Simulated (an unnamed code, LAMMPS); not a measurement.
# Al2O3 with crystalline order left by the classical run (155 atoms) in motion, part 3 of 3

Aim: follow Al2O3 with crystalline order left by the classical run (155 atoms) for a short time with forces from DFT, then look at structure and electrons in the last frame.

unnamed code; Kohn-Sham DFT, revPBE, PAW (set soft_2), plane waves.

The cell: 62 Al and 93 O. The quench rate of 20 K/ps is orders of magnitude faster than experiment. The starting topology of bonds comes from the classical model. Sampling is at Γ alone, for a cell whose shortest periodic width is 12 Å.

So far. Step 4 (Dynamics at 900 K): Over the second half of 174 fs the temperature averages 777 K with swings of 47 K r.m.s. From first frame to last Al has the largest mean square displacement, 0.048 Å² at the end; the farthest move is 0.50 Å. The count of bonds goes from 292 in the first frame to 303 in the last, by one set of cutoffs: 2 pairs passed out of them and 13 came within. The run spans 0.17 ps, too short for its means to be equilibrium values.

### Step 6. Single point at the last frame

The last frame is solved once more, with the analyses that the dynamics left out.

The input, input.yaml:

```yaml
crystal:
  lattice:
    - [11.6041, 0.0, 0.0]
    - [0.0, 11.6041, 0.0]
    - [0.0, 0.0, 11.6041]
  atoms:
    - { symbol: Al, position: [0.65905, 0.28686, 0.49768] }
    - { symbol: Al, position: [0.75342, 0.20954, 0.99272] }
    - { symbol: Al, position: [0.77887, 0.02345, 0.84738] }
    - { symbol: Al, position: [0.65857, 0.9805, 0.10159] }
    - { symbol: Al, position: [0.0204, 0.38629, 0.57222] }
    - { symbol: Al, position: [0.46616, 0.51936, 0.71931] }
    - { symbol: Al, position: [0.5046, 0.2533, 0.9122] }
    - { symbol: Al, position: [0.21457, 0.8405, 0.96596] }
    - { symbol: Al, position: [0.18133, 0.29794, 0.23185] }
    - { symbol: Al, position: [0.00228, 0.88643, 0.48878] }
    - { symbol: Al, position: [0.97492, 0.10814, 0.18178] }
    - { symbol: Al, position: [0.75371, 0.01024, 0.60256] }
    - { symbol: Al, position: [0.99508, 0.9475, 0.76941] }
    - { symbol: Al, position: [0.25883, 0.37892, 0.65564] }
    - { symbol: Al, position: [0.27641, 0.11662, 0.80778] }
    - { symbol: Al, position: [0.35954, 0.98478, 0.5656] }
    - { symbol: Al, position: [0.20026, 0.84623, 0.69234] }
    - { symbol: Al, position: [0.41668, 0.99992, 0.02444] }
    - { symbol: Al, position: [0.88467, 0.68029, 0.38138] }
    - { symbol: Al, position: [0.09216, 0.47024, 0.8874] }
    - { symbol: Al, position: [0.43237, 0.75986, 0.88083] }
    - { symbol: Al, position: [0.81292, 0.25532, 0.71261] }
    - { symbol: Al, position: [0.92303, 0.14176, 0.4546] }
    - { symbol: Al, position: [0.48712, 0.52717, 0.96369] }
    - { symbol: Al, position: [0.59977, 0.86982, 0.4744] }
    - { symbol: Al, position: [0.49987, 0.23089, 0.16769] }
    - { symbol: Al, position: [0.05572, 0.50989, 0.23748] }
    - { symbol: Al, position: [0.47056, 0.2293, 0.64893] }
    - { symbol: Al, position: [0.70461, 0.54868, 0.55101] }
    - { symbol: Al, position: [0.23656, 0.496, 0.41599] }
    - { symbol: Al, position: [0.43502, 0.7359, 0.59996] }
    - { symbol: Al, position: [0.65124, 0.66909, 0.83171] }
    [... 117 atom lines left out ...]
    - { symbol: O, position: [0.64822, 0.28255, 0.88276] }
    - { symbol: O, position: [0.96714, 0.50989, 0.1108] }
    - { symbol: O, position: [0.51394, 0.32036, 0.4516] }
    - { symbol: O, position: [0.5541, 0.5223, 0.57727] }
    - { symbol: O, position: [0.66217, 0.03652, 0.73989] }
    - { symbol: O, position: [0.8398, 0.1659, 0.8377] }
kpoints:
  mp_grid: { grid: [1, 1, 1] }
hamiltonian:
  xc: revpbe
scf:
  occupations: { method: fixed }
output:
  forces: true
  stress: true
  populations: true
  dos:
    method: { smearing: { sigma: 0.1 } }
    de: 0.1
    projected: { site_lists: { Al: [Al], O: [O] } }
  eigenvalues: true
  write_density: true
  write_potential: true
  volumetric_format: npy
  elf: true
```

Command:

```sh
dft run input.yaml --threads 4 --pin off --max-ram 8192MiB --backend cpu --events-out ev --progress --plain --runs-dir out
```

Numbers of over 12 decimals in the logs are rounded to 6 here.

The log of the run:

```text
[...]
Crystal: 155 atoms, lattice volume = 1562.552 Å³
Basis set: ecut = 420 eV, 30647 PW (Γ), exchange–correlation on 160×160×160 points (8 copies of the dense FFT grid, shifted against one another)
Bands: 527, of which v1, the nominal top of the filled ones, is band 372 counted from 1 (371 counted from 0)
Symmetry: 1 space group operations
[...]
k-points: 1
[...]
SCF iter   1: F=—  HF=-86536.565623 eV  |F-HF|=—  |Δ(HF+E_count)|=         —  Δρ=3.95e-3  dr2=2.98e-1  ethr=1.77e-3  ⟨swp⟩=5.0  Hψ=1903  notcnv=0  defer=153
[...]
SCF iter   9: F=-86536.525927 eV  HF=-86536.525927 eV  |F-HF|=2.95e-8  |Δ(HF+E_count)|=   3.02e-7  Δρ=2.38e-6  dr2=6.97e-8  ethr=1.34e-11  ⟨swp⟩=21.0  Hψ=4606  notcnv=0
SCF 1 converged in 9 iterations: F = -86536.525927 eV  dr2 = 6.97e-8
[...]
SCF converged after 9 iterations
Free energy (F): -86536.525927 eV
[...]
Internal energy: -86536.525927 eV  (E = F + TS)
E sigma→0 (E₀):  -86536.525927 eV
Fermi energy:    6.663277 eV
[...]
--- Forces (eV/Å), atoms counted from 1 ---
  atom   1  Al    -0.68519143     0.68916844     1.84658928
  atom   2  Al    -0.83034279     1.70167696    -0.68664163
  atom   3  Al     0.73336784    -0.32558862     0.07850158
  atom   4  Al     0.02519924    -1.23174153     0.57503965
  atom   5  Al    -0.43410741     0.23917599     2.15832432
  atom   6  Al     1.72415401    -0.79415190     0.20527681
  atom   7  Al    -1.49300761    -0.25404105    -0.47477035
  atom   8  Al    -1.32340838     0.11155189    -0.51188024
  atom   9  Al    -0.35036273    -0.93204440     0.01641263
  atom  10  Al    -0.20321729    -0.51947313    -0.78410795
  atom  11  Al    -0.11801682    -0.18697662    -1.29016187
  atom  12  Al     0.50417025     0.70597692     0.09884685
  atom  13  Al     2.11509820     1.11119732     0.08496498
  atom  14  Al     0.41837668     0.35637820    -0.37044358
[...]
atom 154  O      1.66701393    -0.08811724     0.22119293
  atom 155  O     -0.72654984     0.53351702     0.71271576
  max |Σ_I F_I| component: 4.45e-5 eV/Å
--- Stress (GPa, compression-positive) ---
        7.239364      -0.860917       3.307295
       -0.860910       3.207310      -3.354350
        3.307295      -3.354359      -1.976560
  P = ⅓ Tr σ = 2.8234 GPa (28.234 kbar)
--- Band table (eV) ---
[...]
--- Löwdin populations: 155 sites ---
  site symbol       q [e]
     0     Al      1.6461
     1     Al      1.6822
     2     Al      1.6779
[...]
154      O      6.8164
  spilling = 0.008283 (of n_electrons = 744.000000)
```

It took 32 s on 4 threads of Arm Neoverse V2, shared host; peak memory 2.3 GiB.

The run gave:

```
free energy                                      : -86536.5259 eV
free energy per atom                             : -558.3002 eV/atom
SCF cycles                                       : 9
pressure                                         : 2.823 GPa
r.m.s. force component                           : 1.216 eV/Å
longest force                                    : 6.489 eV/Å
Fermi energy                                     : 6.663 eV
gap (highest filled to lowest empty level) : 3.307 eV
spilling of the projection                       : 0.008283
```

Neighbours are counted within 2.48 Å (O-Al), the cutoffs taken from the dynamics.

Length of the force by element and coordination:

| element | coordination | atoms | mean length of the force (eV/Å) | spread | least | most |
| --- | --- | --- | --- | --- | --- | --- |
| Al | all | 62 | 1.98 | 0.993 | 0.447 | 4.64 |
| Al | 4 | 22 | 1.77 | 0.683 | 0.667 | 3.56 |
| Al | 5 | 25 | 1.98 | 1.23 | 0.447 | 4.64 |
| Al | 6 | 15 | 2.28 | 0.853 | 0.834 | 4.03 |
| O | all | 93 | 1.77 | 0.989 | 0.269 | 6.49 |
| O | 2 | 1 | 2.52 | 0 | 2.52 | 2.52 |
| O | 3 | 68 | 1.74 | 0.99 | 0.378 | 6.49 |
| O | 4 | 23 | 1.89 | 0.996 | 0.269 | 5.02 |
| O | 5 | 1 | 1.05 | 0 | 1.05 | 1.05 |

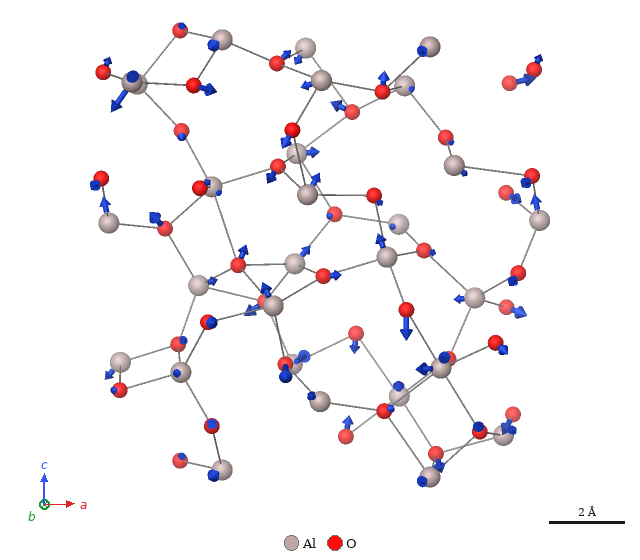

Forces as arrows; the longest in the cell is 6.49 eV/Å. Drawn is a slice 4 Å thick, seen along the normal of the ac plane. Bonds to atoms that aren't drawn are left out.

Löwdin charges by element and coordination (they lack the spilled electrons, 0.040 e an atom on average):

| element | coordination | atoms | mean charge (e) | spread | least | most |
| --- | --- | --- | --- | --- | --- | --- |
| Al | all | 62 | 1.33 | 0.0296 | 1.25 | 1.41 |
| Al | 4 | 22 | 1.35 | 0.0211 | 1.31 | 1.41 |
| Al | 5 | 25 | 1.32 | 0.0197 | 1.29 | 1.38 |
| Al | 6 | 15 | 1.30 | 0.0193 | 1.25 | 1.32 |
| O | all | 93 | -0.820 | 0.0179 | -0.865 | -0.775 |
| O | 2 | 1 | -0.805 | 0 | -0.805 | -0.805 |
| O | 3 | 68 | -0.826 | 0.0156 | -0.865 | -0.795 |
| O | 4 | 23 | -0.804 | 0.0135 | -0.825 | -0.775 |
| O | 5 | 1 | -0.793 | 0 | -0.793 | -0.793 |

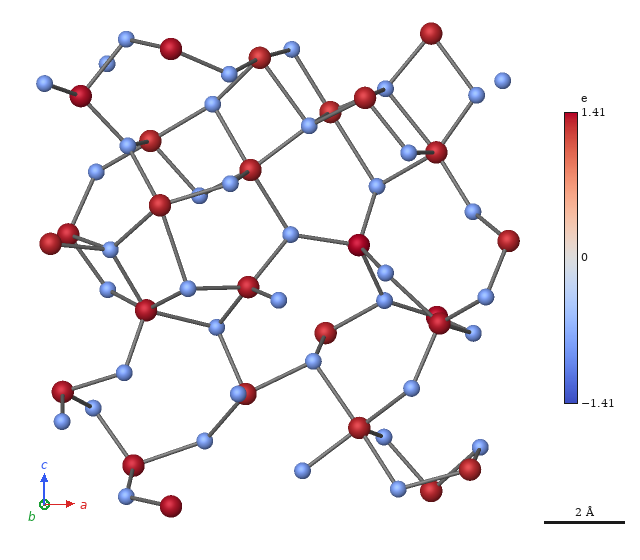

Atoms coloured by Löwdin charge. Drawn is a slice 4 Å thick, seen along the normal of the ac plane. Bonds to atoms that aren't drawn are left out.

States in the cell by windows of 1 eV, zero at the Fermi level; the larger projections on atomic orbitals stand beside the total:

| from (eV) | to (eV) | total | O p | Al p | O s |
| --- | --- | --- | --- | --- | --- |
| -18 | -17 | 81.1 | 0.5 | 13.0 | 64.7 |
| -17 | -16 | 33.1 | 0.2 | 4.2 | 27.9 |
| -16 | -15 | 2.9 | 0.0 | 0.4 | 2.4 |
| -15 | -8 | 0.0 | 0.0 | 0.0 | 0.0 |
| -8 | -7 | 6.6 | 5.0 | 0.4 | 0.1 |
| -7 | -6 | 55.2 | 41.1 | 4.4 | 1.2 |
| -6 | -5 | 67.4 | 51.2 | 8.8 | 1.8 |
| -5 | -4 | 81.8 | 65.7 | 10.5 | 2.0 |
| -4 | -3 | 93.3 | 80.7 | 8.6 | 1.5 |
| -3 | -2 | 103.8 | 95.0 | 5.4 | 1.1 |
| -2 | -1 | 95.3 | 90.1 | 2.7 | 0.7 |
| -1 | 0 | 52.6 | 50.4 | 1.0 | 0.3 |
| 0 | 1 | 1.8 | 1.8 | 0.0 | 0.0 |
| 1 | 3 | 0.0 | 0.0 | 0.0 | 0.0 |
| 3 | 4 | 2.0 | 0.1 | 0.1 | 0.6 |
| 4 | 5 | 3.8 | 0.8 | 1.2 | 0.8 |

With fixed occupations the program's Fermi level is the highest filled level; weight inside the gap is the broadening of levels at its edges.

Between -20 and -18 eV lie 69 more states.

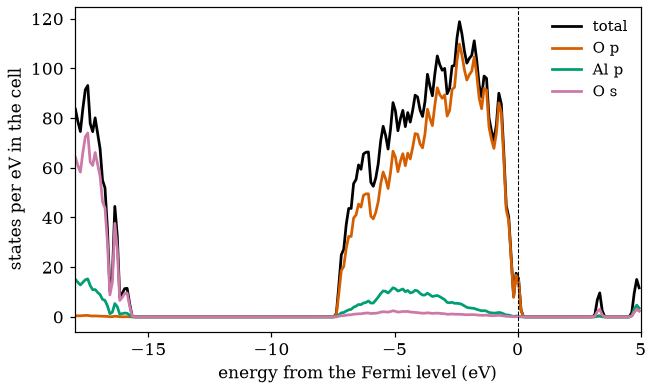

Total and projected density of states, with the broadening of the input.

The levels nearest the highest filled one (over half full), pooled over k-points and spins:

| level less the highest filled one (eV) | occupation |
| --- | --- |
| -0.404 | 2 |
| -0.365 | 2 |
| -0.312 | 2 |
| -0.300 | 2 |
| -0.0421 | 2 |
| 0 | 2 |
| 3.31 | 0 |
| 4.78 | 0 |
| 4.91 | 0 |
| 5.11 | 0 |
| 5.28 | 0 |
| 5.45 | 0 |

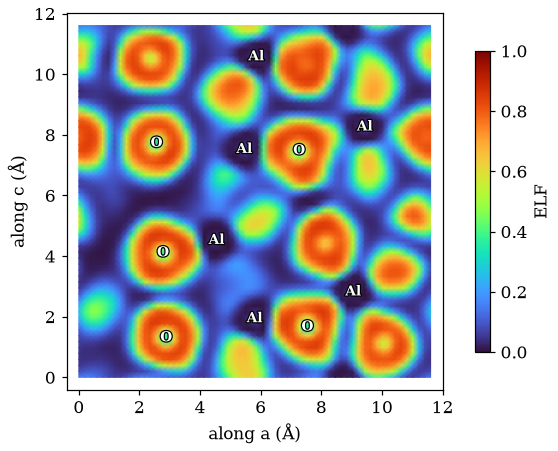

ELF in the ac plane at fractional y = 0.241, with atoms of Al and O within 0.2 Å of it. It is the smooth field of the valence electrons, not physical close to the nuclei.

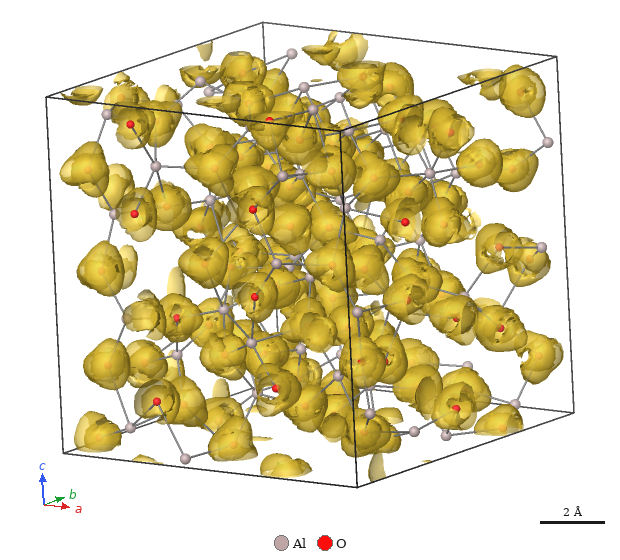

Surface of ELF = 0.8.

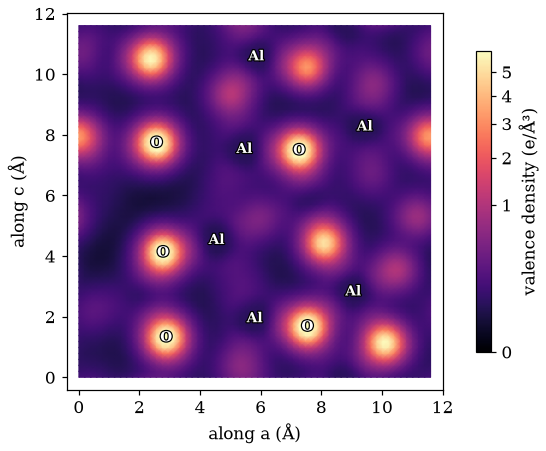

Valence density in the ac plane at fractional y = 0.241, with atoms of Al and O within 0.2 Å of it. It is the smooth field of the valence electrons, not physical close to the nuclei. The colour scale is stretched toward low values.

Mean Löwdin charges: Al +1.33, O -0.82 e (they miss 0.83 % of the electrons, so they add up to more than the cell's charge).

Local excerpt of 15 atoms (numbers count through the whole input) about Al52, which has 6 bonded neighbours where the commonest count for Al is 5; x, y, z are measured from there.

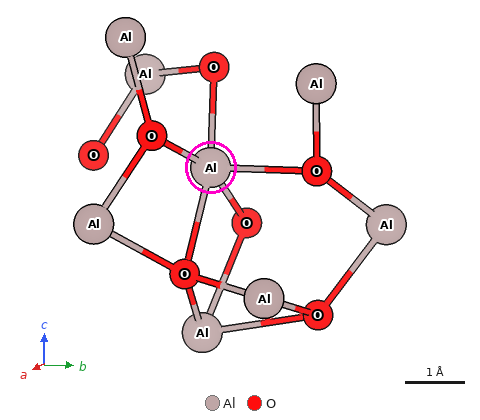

The atoms of the table, within 3.2 Å (arrows a, b, c point along x, y, z); some may hide others; the central atom is ringed.

| atom | x | y | z | distance (Å) | bonds | Löwdin charge (e) | Fx | Fy | Fz (eV/Å) |
| --- | --- | --- | --- | --- | --- | --- | --- | --- | --- |
| Al52 | 0.00 | 0.00 | 0.00 | 0.00 | 6 | 1.29 | -2.15 | 1.57 | -0.24 |
| O145 | 1.43 | -0.62 | 0.73 | 1.72 | 3 | -0.84 | 0.96 | -1.49 | -0.87 |
| O96 | -0.94 | -0.22 | 1.60 | 1.87 | 3 | -0.84 | -0.09 | -1.09 | -3.07 |
| O89 | -1.51 | 0.20 | -1.17 | 1.92 | 3 | -0.81 | 0.60 | -0.80 | 0.31 |
| O73 | 1.04 | -0.15 | -1.70 | 2.00 | 4 | -0.81 | -0.31 | -1.66 | 0.82 |
| O103 | 0.34 | 2.00 | 0.07 | 2.03 | 3 | -0.81 | -0.74 | -2.01 | 0.39 |
| O134 | -0.75 | -2.32 | 0.01 | 2.43 | 4 | -0.79 | -0.69 | -0.88 | -1.39 |
| Al11 | 2.26 | -1.42 | -0.72 | 2.76 | 5 | 1.33 | -0.12 | -0.19 | -1.29 |
| Al2 | -0.31 | -0.24 | -2.91 | 2.94 | 6 | 1.32 | -0.83 | 1.70 | -0.69 |
| Al42 | 1.07 | 2.20 | 1.70 | 2.98 | 4 | 1.35 | -1.45 | -0.12 | -0.09 |
| Al58 | -2.04 | -1.78 | 1.25 | 2.98 | 5 | 1.32 | 2.68 | -0.30 | 2.39 |
| Al59 | 1.79 | 1.49 | -1.95 | 3.04 | 5 | 1.30 | 0.94 | 1.00 | 0.42 |
| Al23 | 1.66 | -1.03 | 2.45 | 3.13 | 5 | 1.34 | -0.13 | 0.20 | -1.30 |
| O111 | 0.00 | 1.92 | -2.47 | 3.13 | 4 | -0.79 | 0.57 | 0.87 | -1.80 |
| Al39 | -0.92 | 2.87 | -1.00 | 3.17 | 5 | 1.31 | -0.18 | -1.38 | 1.32 |

The column of bonds counts only the pairs O-Al within 2.48 Å; other neighbours, such as metal atoms beside each other in a compound, aren't counted, and periodic images can show an atom twice.

### Step 7. What came out

```yaml
mean_temperature_second_half: 776.6 K
temperature_swing_second_half: 47.31 K
free_energy_per_atom: -558.3002 eV/atom
pressure: 2.823 GPa
r_m_s_force_component: 1.216 eV/Å
spacing_of_highest_filled_and_lowest_empty_level: 3.307 eV
wall_time_of_the_3_dft_runs: 38 min
```

Over the second half of 174 fs the temperature averages 777 K with swings of 47 K r.m.s. The count of bonds goes from 292 in the first frame to 303 in the last, by one set of cutoffs: 2 pairs passed out of them and 13 came within. The run spans 0.17 ps, too short for its means to be equilibrium values. Counting bonds as in the table, 40 % of Al atoms have 5 and 73 % of O atoms have 3 bonded neighbours. 1 % of the oxygens bridge two formers (Al) and 0 % are non-bridging; 73 % join three; 25 % join four; 1 % join five. The highest filled and lowest empty levels differ by 3.31 eV (at Γ alone); a semilocal functional tends to put such gaps too low. In a disordered cell it changes from sample to sample, and tail or defect levels can set it.

**Limits.** The starting topology of bonds comes from the classical model; in DFT 2 of its 292 bonded pairs passed out of the cutoffs and 13 came within them. The stress is far from hydrostatic: its diagonal is 7.2, 3.2, -2.0 GPa, compression counted positive. The pressure of 2.8 GPa is that of one thermal frame at a volume set beforehand, without the kinetic term.

[Logs are printed without paths, hosts, clocks, repeated set-up lines and the standing remarks that a program may print on its own settings, such as how far it seeks lower states.]

[Hosts, paths, dates, database ids (printed as entryN), source tags and the programs' standing remarks are cut or masked in the printed files.]
